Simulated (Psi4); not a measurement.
Single-point calculation of C2F4 (charge +1)

- system: C2F4, charge +1, multiplicity 2
- method: MP3/6-31G*, UHF (Psi4 1.11)

The geometry is that of the parent species in another charge or spin state. The geometry comes from this level: PBE0-D4/def2-TZVP.

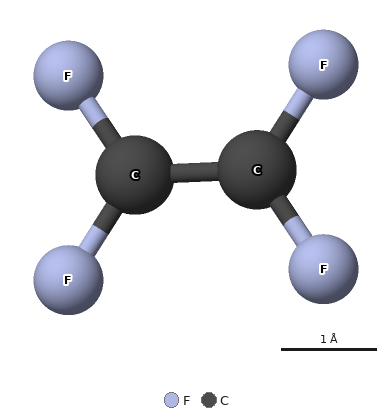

**Figure 1.** The input geometry (ball-and-stick view, seen at a tilt). Bond lengths as drawn: C–C 1.32 Å and C–F 1.31 Å.

### Input file (job.py)
```python
import psi4

psi4.set_memory(1600000000)
psi4.set_num_threads(1)
psi4.set_output_file('output.dat', False)

with open('c2f4.xyz') as f:
    atoms = ''.join(f.readlines()[2:])
geom = psi4.geometry('1 2\n' + atoms + 'symmetry c1\nno_reorient\nno_com')

options = {'reference': 'uhf', 'puream': True, 'e_convergence': 1e-09, 'd_convergence': 1e-08, 'scf_type': 'pk', 'num_frozen_docc': 6, 'maxiter': 100, 'mp_type': 'conv'}
psi4.set_options(options)

e_tot, wfn = psi4.energy("mp3/6-31G*", molecule=geom, return_wfn=True)
print('E =', round(e_tot, 9))
```

### File c2f4.xyz
```
6
C2F4
F      1.169200    -1.134500    -0.708000
C      0.202500    -0.640200     0.025700
F     -0.337500    -1.520600     0.832300
C     -0.188400     0.618800    -0.041100
F      0.351500     1.499300    -0.847600
F     -1.155200     1.113100     0.692600
```

Hardware: 1 thread of Intel Xeon (Sapphire Rapids), 192 GiB of memory available, shared host.

Command:
```bash
python job.py
```

### Output
```
Psi4 1.11 release

   => Loading Basis Set <=

    Name: 6-31G*
    Role: ORBITAL
    Keyword: BASIS

         ---------------------------------------------------------
                                   SCF
                              UHF Reference
                        1 Threads,   1525 MiB Core
         ---------------------------------------------------------

  ==> Geometry <==

    Molecular point group: c1
    Full point group: C1

    Geometry (in Angstrom), charge = 1, multiplicity = 2:

       Center              X                  Y                   Z               Mass
    ------------   -----------------  -----------------  -----------------  -----------------
         F            1.169200000000    -1.134500000000    -0.708000000000    18.998403162730
         C            0.202500000000    -0.640200000000     0.025700000000    12.000000000000
         F           -0.337500000000    -1.520600000000     0.832300000000    18.998403162730
         C           -0.188400000000     0.618800000000    -0.041100000000    12.000000000000
         F            0.351500000000     1.499300000000    -0.847600000000    18.998403162730
         F           -1.155200000000     1.113100000000     0.692600000000    18.998403162730

  Running in c1 symmetry.

  Rotational constants: A =      0.18516  B =      0.10853  C =      0.06842 [cm^-1]
  Rotational constants: A =   5551.09141  B =   3253.62729  C =   2051.32638 [MHz]
  Nuclear repulsion =  245.555220689731556

  Charge       = 1
  Multiplicity = 2
  Electrons    = 47
  Nalpha       = 24
  Nbeta        = 23

  ==> Algorithm <==

  SCF Algorithm Type is PK.
  DIIS enabled.
  MOM disabled.
  Fractional occupation disabled.
  Guess Type is SAD.
  Energy threshold   = 1.00e-09
  Density threshold  = 1.00e-08
  Integral threshold = 1.00e-12

  ==> Primary Basis <==

  Basis Set: 6-31G*
    Blend: 6-31G*
    Number of shells: 36
    Number of basis functions: 84
    Number of Cartesian functions: 90
    Spherical Harmonics?: true
    Max angular momentum: 2

  ==> Integral Setup <==

  Using in-core PK algorithm.
   Calculation information:
      Number of atoms:                   6
      Number of AO shells:              36
      Number of primitives:             90
      Number of atomic orbitals:        90
      Number of basis functions:        84

      Integral cutoff                 1.00e-12
      Number of threads:                 1

  Performing in-core PK
  Using 12748470 doubles for integral storage.
  We computed 193266 shell quartets total.
  Whereas there are 222111 unique shell quartets.

  ==> DiskJK: Disk-Based J/K Matrices <==

    J tasked:                  Yes
    K tasked:                  Yes
    wK tasked:                  No
    Memory [MiB]:             1144
    Schwarz Cutoff:          1E-12

  Minimum eigenvalue in the overlap matrix is 2.8586890682E-03.
  Reciprocal condition number of the overlap matrix is 7.0794620646E-04.
    Using symmetric orthogonalization.

  ==> Pre-Iterations <==

  SCF Guess: Superposition of Atomic Densities via on-the-fly atomic UHF (no occupation information).

   -------------------------
    Irrep   Nso     Nmo
   -------------------------
     A         84      84
   -------------------------
    Total      84      84
   -------------------------

  ==> Iterations <==

                        Total Energy        Delta E     RMS |[F,P]|

   @UHF iter SAD:  -472.86441910549109   -4.72864e+02   0.00000e+00
   @UHF iter   1:  -472.88684064952196   -2.24215e-02   7.36754e-03 ADIIS/DIIS
   @UHF iter   2:  -473.00584246225469   -1.19002e-01   4.40920e-03 ADIIS/DIIS
   @UHF iter   3:  -473.05458132893420   -4.87389e-02   9.58228e-04 ADIIS/DIIS
   @UHF iter   4:  -473.05748951840246   -2.90819e-03   2.41720e-04 ADIIS/DIIS
   @UHF iter   5:  -473.05807509152322   -5.85573e-04   7.92283e-05 DIIS
   @UHF iter   6:  -473.05816006586133   -8.49743e-05   3.11921e-05 DIIS
   @UHF iter   7:  -473.05817279431852   -1.27285e-05   1.25931e-05 DIIS
   @UHF iter   8:  -473.05817482445786   -2.03014e-06   3.68590e-06 DIIS
   @UHF iter   9:  -473.05817497353587   -1.49078e-07   1.24361e-06 DIIS
   @UHF iter  10:  -473.05817499085032   -1.73144e-08   4.28433e-07 DIIS
   @UHF iter  11:  -473.05817499293249   -2.08217e-09   1.49255e-07 DIIS
   @UHF iter  12:  -473.05817499304919   -1.16700e-10   4.93128e-08 DIIS
   @UHF iter  13:  -473.05817499306386   -1.46656e-11   1.18678e-08 DIIS
   @UHF iter  14:  -473.05817499306482   -9.66338e-13   3.64397e-09 DIIS
  Energy and wave function converged.

  ==> Post-Iterations <==

   @Spin Contamination Metric:   4.683334534E-03
   @S^2 Expected:                7.500000000E-01
   @S^2 Observed:                7.546833345E-01
   @S   Expected:                5.000000000E-01
   @S   Observed:                5.000000000E-01

    Orbital Energies [Eh]
    ---------------------

    Alpha Occupied:

       1A    -26.667915     2A    -26.667884     3A    -26.667861
       4A    -26.667843     5A    -11.819902     6A    -11.818084
       7A     -2.027843     8A     -2.007843     9A     -1.957981
      10A     -1.946079    11A     -1.469575    12A     -1.204529
      13A     -1.157323    14A     -1.133666    15A     -1.117325
      16A     -1.069466    17A     -1.055851    18A     -1.016936
      19A     -0.999678    20A     -0.993334    21A     -0.971031
      22A     -0.965464    23A     -0.956112    24A     -0.754278

    Alpha Virtual:

      25A     -0.153243    26A     -0.051066    27A      0.033345
      28A      0.053400    29A      0.308646    30A      0.356259
      31A      0.366287    32A      0.403768    33A      0.418160
      34A      0.472017    35A      0.482447    36A      0.501601
      37A      0.551053    38A      0.859876    39A      1.102589
      40A      1.102712    41A      1.161021    42A      1.170050
      43A      1.189103    44A      1.206676    45A      1.294002
      46A      1.307108    47A      1.333450    48A      1.350344
      49A      1.350891    50A      1.377795    51A      1.414382
      52A      1.418298    53A      1.477152    54A      1.516825
      55A      1.604603    56A      1.695945    57A      1.733033
      58A      1.756143    59A      1.800121    60A      1.815858
      61A      1.832470    62A      1.833256    63A      1.932146
      64A      1.932723    65A      1.946832    66A      2.000155
      67A      2.009489    68A      2.035812    69A      2.049985
      70A      2.077419    71A      2.245822    72A      2.287030
      73A      2.341091    74A      2.359403    75A      2.387014
      76A      2.682594    77A      2.686632    78A      2.785104
      79A      2.844307    80A      3.041648    81A      3.076740
      82A      3.158778    83A      3.329211    84A      3.372587

    Beta Occupied:

       1A    -26.663833     2A    -26.663800     3A    -26.663776
       4A    -26.663756     5A    -11.808749     6A    -11.807334
       7A     -2.014674     8A     -1.997715     9A     -1.948177
      10A     -1.936196    11A     -1.406558    12A     -1.193768
      13A     -1.153001    14A     -1.128527    15A     -1.069034
      16A     -1.047364    17A     -1.013367    18A     -1.012764
      19A     -0.968425    20A     -0.958389    21A     -0.952881
      22A     -0.952804    23A     -0.948335

    Beta Virtual:

      24A     -0.313144    25A     -0.036878    26A     -0.027359
      27A      0.068973    28A      0.077498    29A      0.320853
      30A      0.378857    31A      0.408491    32A      0.415319
      33A      0.423348    34A      0.481163    35A      0.494465
      36A      0.537508    37A      0.553418    38A      0.869167
      39A      1.139369    40A      1.150584    41A      1.163057
      42A      1.175978    43A      1.191517    44A      1.229909
      45A      1.294273    46A      1.311315    47A      1.349969
      48A      1.352259    49A      1.369824    50A      1.378976
      51A      1.429400    52A      1.431288    53A      1.478648
      54A      1.540698    55A      1.612554    56A      1.705757
      57A      1.734664    58A      1.757938    59A      1.809115
      60A      1.822790    61A      1.836477    62A      1.836918
      63A      1.936701    64A      1.949802    65A      1.952340
      66A      2.001903    67A      2.010686    68A      2.044383
      69A      2.071838    70A      2.080770    71A      2.248901
      72A      2.304596    73A      2.344735    74A      2.384484
      75A      2.410357    76A      2.704122    77A      2.707879
      78A      2.788764    79A      2.849727    80A      3.046032
      81A      3.081770    82A      3.163883    83A      3.333589
      84A      3.377222

    Final Occupation by Irrep:
              A
    DOCC [    23 ]
    SOCC [     1 ]
    NA   [    24 ]
    NB   [    23 ]

  @UHF Final Energy:  -473.05817499306482

   => Energetics <=

    Nuclear Repulsion Energy =            245.5552206897315557
    One-Electron Energy =               -1132.1397613197309511
    Two-Electron Energy =                 413.5263656369345995
    Total Energy =                       -473.0581749930648243

  UHF NO Occupations:
  HONO-2 :   22  A 1.9995199
  HONO-1 :   23  A 1.9992592
  HONO-0 :   24  A 1.0000000
  LUNO+0 :   25  A 0.0007408
  LUNO+1 :   26  A 0.0004801
  LUNO+2 :   27  A 0.0003579
  LUNO+3 :   28  A 0.0002164

Computation Completed

Properties will be evaluated at   0.000000,   0.000000,   0.000000 [a0]

Properties computed using the SCF density matrix

 Multipole Moments:

 ------------------------------------------------------------------------------------
     Multipole            Electronic (a.u.)      Nuclear  (a.u.)        Total (a.u.)
 ------------------------------------------------------------------------------------

 L = 1.  Multiply by 2.5417464519 to convert [e a0] to [Debye]
 Dipole X            :         -0.6226137            0.6360818            0.0134681
 Dipole Y            :          0.9485693           -0.9688626           -0.0202933
 Dipole Z            :          0.6820891           -0.6967420           -0.0146529
 Magnitude           :                                                    0.0284239

 ------------------------------------------------------------------------------------

	total time  =          2 seconds =       0.03 minutes
 MINTS: Wrapper to libmints.

   Calculation information:
      Number of threads:                 1
      Number of atoms:                   6
      Number of AO shells:              36
      Number of SO shells:              36
      Number of primitives:             90
      Number of atomic orbitals:        90
      Number of basis functions:        84

      Number of irreps:                  1
      Integral cutoff                 1.00e-12
      Number of functions per irrep: [  84 ]

 OEINTS: Overlap, kinetic, potential, dipole, and quadrupole integrals
         stored in file 35.

      Computing two-electron integrals...done
      Computed 5860726 non-zero two-electron integrals.
        Stored in file 33.

  Module OCC Options:
  ----------------------------------------------------------------------------
  ACTIVE                        => (empty)
  BASIS_RELATIVISTIC            => (empty)
  BENCH                         => (empty)
  CACHELEVEL                    => (empty)
  CCL_ENERGY                    => (empty)
  CC_MAXITER                    => (empty)
  CC_TYPE                       => (empty)
  CEPA_OS_SCALE                 => (empty)
  CEPA_SOS_SCALE                => (empty)
  CEPA_SS_SCALE                 => (empty)
  CEPA_TYPE                     => (empty)
  CI_TYPE                       => (empty)
  CUBEPROP_BASIS_FUNCTIONS      => (empty)
  CUBEPROP_FILEPATH             => (empty)
  CUBEPROP_ISOCONTOUR_THRESHOLD => (empty)
  CUBEPROP_ORBITALS             => (empty)
  CUBEPROP_TASKS                => (empty)
  CUBIC_BASIS_TOLERANCE         => (empty)
  CUBIC_BLOCK_MAX_POINTS        => (empty)
  CUBIC_GRID_OVERAGE            => (empty)
  CUBIC_GRID_SPACING            => (empty)
  CUTOFF                        => (empty)
  DDX                           => (empty)
  DEBUG                         => (empty)
  DERTYPE                       => (empty)
  DF_BASIS_CC                   => (empty)
  DIE_IF_NOT_CONVERGED          => (empty)
  DIIS_MAX_VECS                 => (empty)
  DIIS_MIN_VECS                 => (empty)
  DKH_ORDER                     => (empty)
  DOCC                          => (empty)
  DO_DIIS                       => (empty)
  DO_LEVEL_SHIFT                => (empty)
  DO_SCS                        => (empty)
  DO_SOS                        => (empty)
  E3_SCALE                      => (empty)
  EA_POLES                      => (empty)
  EKT_EA                        => (empty)
  EKT_IP                        => (empty)
  EP_EA_POLES                   => (empty)
  EP_IP_POLES                   => (empty)
  EP_MAXITER                    => (empty)
  EXTERNAL_POTENTIAL_SYMMETRY   => (empty)
  E_CONVERGENCE                 => 1e-09           !
  FREEZE_CORE                   => (empty)
  FREEZE_CORE_POLICY            => (empty)
  FROZEN_DOCC                   => (empty)
  FROZEN_UOCC                   => (empty)
  INTEGRAL_PACKAGE              => (empty)
  IP_POLES                      => (empty)
  LEVEL_SHIFT                   => (empty)
  LITERAL_CFOUR                 => (empty)
  LS_THC_BASIS_TOLERANCE        => (empty)
  LS_THC_DF                     => (empty)
  LS_THC_PRUNING_SCHEME         => (empty)
  LS_THC_RADIAL_POINTS          => (empty)
  LS_THC_SPHERICAL_POINTS       => (empty)
  LS_THC_S_EPSILON              => (empty)
  LS_THC_WEIGHTS_TOLERANCE      => (empty)
  MAT_NUM_COLUMN_PRINT          => (empty)
  MAX_MOGRAD_CONVERGENCE        => (empty)
  MAX_RADIAL_MOMENT             => (empty)
  MBIS_D_CONVERGENCE            => (empty)
  MBIS_MAXITER                  => (empty)
  MBIS_PRUNING_SCHEME           => (empty)
  MBIS_RADIAL_POINTS            => (empty)
  MBIS_SPHERICAL_POINTS         => (empty)
  MOGRAD_DAMPING                => (empty)
  MOLDEN_WITH_VIRTUAL           => (empty)
  MO_MAXITER                    => (empty)
  MO_READ                       => (empty)
  MO_STEP_MAX                   => (empty)
  MO_WRITE                      => (empty)
  MP2_OS_SCALE                  => (empty)
  MP2_SOS_SCALE                 => (empty)
  MP2_SOS_SCALE2                => (empty)
  MP2_SS_SCALE                  => (empty)
  MP2_TYPE                      => (empty)
  MP_TYPE                       => CONV            !
  NAT_ORBS                      => (empty)
  NUM_FROZEN_DOCC               => 6               !
  NUM_FROZEN_UOCC               => (empty)
  NUM_GPUS                      => (empty)
  OCC_ORBS_PRINT                => (empty)
  OEPROP                        => (empty)
  OPT_METHOD                    => (empty)
  ORBITAL_OPTIMIZER_PACKAGE     => (empty)
  ORB_OPT                       => FALSE           !
  ORB_RESP_SOLVER               => (empty)
  ORTH_TYPE                     => (empty)
  OS_SCALE                      => (empty)
  PARENT_SYMMETRY               => (empty)
  PCG_BETA_TYPE                 => (empty)
  PCG_CONVERGENCE               => (empty)
  PCG_MAXITER                   => (empty)
  PCM                           => (empty)
  PE                            => (empty)
  PRINT                         => (empty)
  PRINT_NOONS                   => (empty)
  PROPERTIES                    => (empty)
  PROPERTIES_ORIGIN             => (empty)
  PUREAM                        => TRUE            !
  QC_MODULE                     => (empty)
  RAS1                          => (empty)
  RAS2                          => (empty)
  RAS3                          => (empty)
  RAS4                          => (empty)
  RELATIVISTIC                  => (empty)
  RELAXED                       => (empty)
  REMP_A                        => (empty)
  RESTRICTED_DOCC               => (empty)
  RESTRICTED_UOCC               => (empty)
  RMS_MOGRAD_CONVERGENCE        => (empty)
  R_CONVERGENCE                 => (empty)
  SCF_TYPE                      => PK              !
  SCREENING                     => (empty)
  SCS_TYPE                      => (empty)
  SOCC                          => (empty)
  SOS_TYPE                      => (empty)
  SPIN_SCALE_TYPE               => NONE            !
  SS_SCALE                      => (empty)
  SYMMETRIZE                    => (empty)
  TPDM_ABCD_TYPE                => (empty)
  WFN                           => (empty)
  WFN_TYPE                      => OMP3            !
  WRITER_FILE_LABEL             => (empty)
  ZORA_BASIS_TOLERANCE          => (empty)
  ZORA_NR_DEBUG                 => (empty)
  ZORA_PRUNING_SCHEME           => (empty)
  ZORA_RADIAL_POINTS            => (empty)
  ZORA_SPHERICAL_POINTS         => (empty)

 ==============================================================================
 ==============================================================================
 ==============================================================================

                             MP3

 ==============================================================================
 ==============================================================================
 ==============================================================================

	MO spaces per irreps...

	IRREP   FC   AOCC  BOCC  AVIR    BVIR  FV
	==========================================
	   A     6    18    17    60     61     0
	==========================================

	Computing MP2 energy using SCF MOs (Canonical MP2)...
	==============================================================================
	Nuclear Repulsion Energy (a.u.)    :   245.55522068973156
	SCF Energy (a.u.)                  :  -473.05817499306482
	REF Energy (a.u.)                  :  -473.05817499306482
	Alpha-Alpha Contribution (a.u.)    :    -0.13057714664578
	Alpha-Beta Contribution (a.u.)     :    -0.64675499327723
	Beta-Beta Contribution (a.u.)      :    -0.12713591986260
	Scaled_SS Correlation Energy (a.u.):    -0.08590435550279
	Scaled_OS Correlation Energy (a.u.):    -0.77610599193268
	SCS-MP2 Total Energy (a.u.)        :  -473.92018534050032
	SOS-MP2 Total Energy (a.u.)        :  -473.89895648432525
	SCSN-MP2 Total Energy (a.u.)       :  -473.51174999011954
	SCS-MP2-VDW Total Energy (a.u.)    :  -474.01487791771387
	SOS-PI-MP2 Total Energy (a.u.)     :  -473.96363198365293
	MP2 Correlation Energy (a.u.)      :    -0.90446805978561
	MP2 Total Energy (a.u.)            :  -473.96264305285041
	==============================================================================

	Computing MP3 energy using SCF MOs (Canonical MP3)...
	==============================================================================
	Nuclear Repulsion Energy (a.u.)    :   245.55522068973156
	SCF Energy (a.u.)                  :  -473.05817499306482
	REF Energy (a.u.)                  :  -473.05817499306482
	Alpha-Alpha Contribution (a.u.)    :    -0.11806927860572
	Alpha-Beta Contribution (a.u.)     :    -0.66309327174325
	Beta-Beta Contribution (a.u.)      :    -0.11339799862324
	MP2.5 Correlation Energy (a.u.)    :    -0.89951430437890
	MP2.5 Total Energy (a.u.)          :  -473.95768929744372
	SCS-MP3 Total Energy (a.u.)        :  -473.91770846279701
	3rd Order Energy (a.u.)            :     0.00990751081338
	MP3 Correlation Energy (a.u.)      :    -0.89456054897221
	MP3 Total Energy (a.u.)            :  -473.95273554203703
	==============================================================================

	total time  =         11 seconds =       0.18 minutes
```

### Standard output
```
E = -473.952735542
```

### Results in brief

| quantity | value |
| --- | --- |
| outcome | converged |
| total energy | −473.952736 hartree |
| SCF energy | −473.058175 hartree |
| MP2 energy | −473.962643 hartree |
| correlation energy | −0.894561 hartree |
| basis functions | 84 |
| ⟨S²⟩ | 0.755 |
| wall time | 15 s |
| peak memory | 0.5 GiB |
